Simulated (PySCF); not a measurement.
C$_{8}$H$_{18}$InN (SMILES C[CH2][In](<-[C-]#[N+]C)([CH2]C)[CH2]C)

```xyz
28

In   -0.0013    0.0075   -1.1295
C    -0.0144    0.0059    1.3440
N    -0.0193   -0.0224    2.5073
C    -0.0142   -0.0560    3.9146
H    -1.0205    0.1673    4.2960
H     0.6923    0.6916    4.3014
H     0.2894   -1.0539    4.2610
C     2.1841    0.1614   -1.3243
C     2.9576   -0.8895   -0.5369
H     2.4918    1.1782   -1.0267
H     2.4219    0.0822   -2.3994
H     4.0523   -0.8017   -0.6635
H     2.7585   -0.8212    0.5465
H     2.6829   -1.9137   -0.8398
C    -1.2321    1.8172   -1.3416
C    -0.6759    3.0342   -0.6124
H    -2.2504    1.5814   -0.9888
H    -1.3301    2.0289   -2.4203
H    -1.3106    3.9318   -0.7281
H    -0.5780    2.8545    0.4723
H     0.3295    3.3053   -0.9750
C    -0.9453   -1.9703   -1.3201
C    -2.2993   -2.0873   -0.6313
H    -0.2422   -2.7268   -0.9325
H    -1.0465   -2.1850   -2.3981
H    -2.7480   -3.0928   -0.7319
H    -2.2321   -1.8804    0.4510
H    -3.0302   -1.3696   -1.0392
```

Geometry: PBE0-D3(BJ)/def2-SVP; core potentials replace the inner electrons of In.

Theory: B3LYP/def2-SVPD, SCF density, gas phase, scalar-relativistic core potentials on the heavy atoms (PySCF 2.14.0).

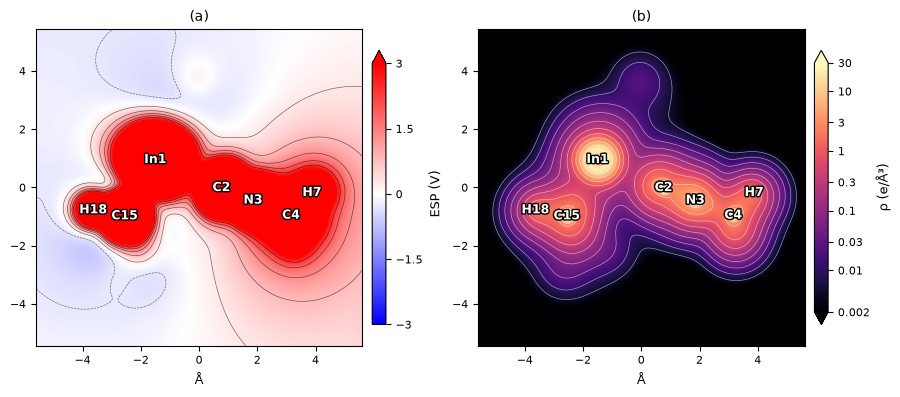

Figure 1. (a) molecular electrostatic potential; (b) electron density on the plane of atoms In1, C15 and H18.

Q: Describe what can be read from this map.

A:
- Atoms in the plane: In, C, N and H.
- C–N (1.16 Å): the density is about 3.4 e/Å³ at the midpoint.
- C–In (2.20 Å): ρ at the midpoint is about 0.61 e/Å³.
- C–H (1.10 Å): ρ at the midpoint is about 2 e/Å³.
- C–In (2.47 Å): ρ at the midpoint is about 0.3 e/Å³.
- In this plane, outside the dense part of the molecule, the potential is most negative (−0.7 V) near H18.

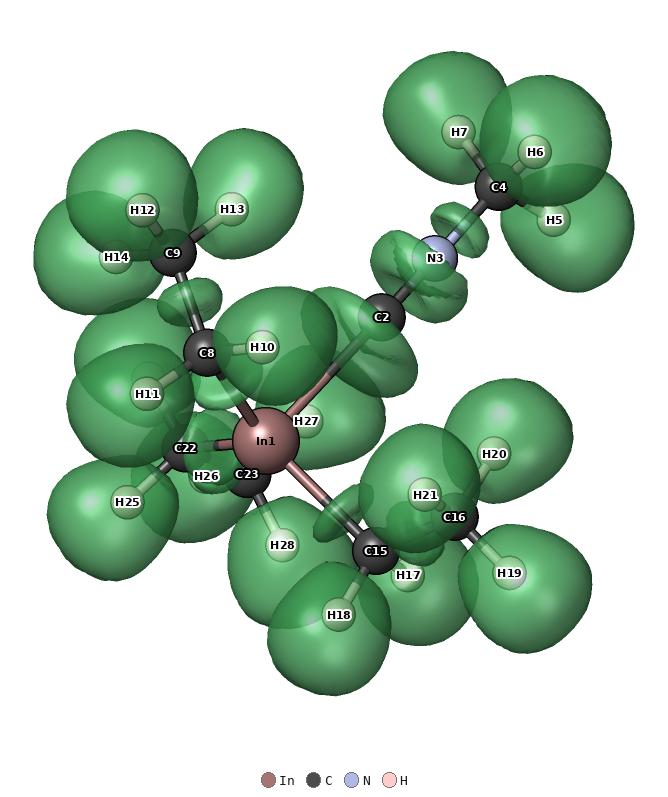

Figure 2. Isosurface of the ELF at 0.8 (green), seen at an oblique angle. Only the valence region is drawn (cores and ρ < 0.01 e/Å³ removed).

Q: What do the ELF domains correspond to?

A: At this value the surface marks out three regions between bonded C–C atoms (shared pairs), two regions between bonded C–N atoms (shared pairs), 18 regions around hydrogen nuclei and four lobes of the valence shell of C pointing towards In (polar bonds). Profiles from the grid: C–N (1.16 Å): the ELF peaks at about 0.90 between the atoms; a short, multiple covalent bond. C–C (1.52 Å): the ELF peaks at about 0.95 between the atoms; a shared electron pair.

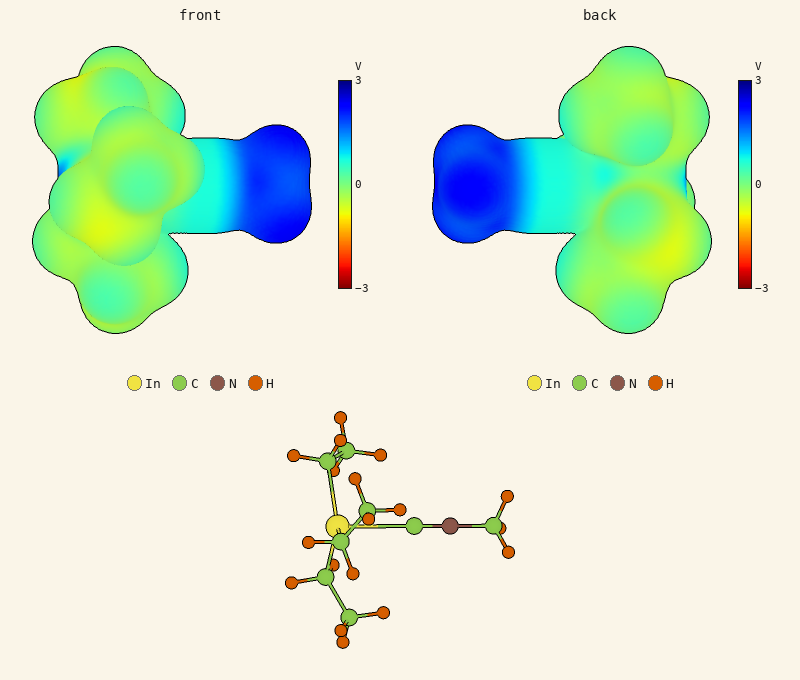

Figure 3. The molecular electrostatic potential painted on the density surface at 0.004 e/bohr³, seen from the front and from behind; red is negative and blue positive. The bare structure is drawn below in the same view.

Q: Which sites attract a positive test charge, and which a negative one?

A: A positive charge is drawn to the negative regions and a negative charge to the positive ones. The most negative region (about −0.7 V) lies over C8, C15 and C22, the most positive (about +2.3 V) over H5, H6 and H7.

A run of the TDDFT B3LYP/def2-SVPD calculation behind this (28 atoms in its input) took 2 min (wall time) on 2 threads of Intel Xeon Platinum 8488C, with a peak memory of 2.4 GiB. The host was shared with other jobs, which can slow a run.
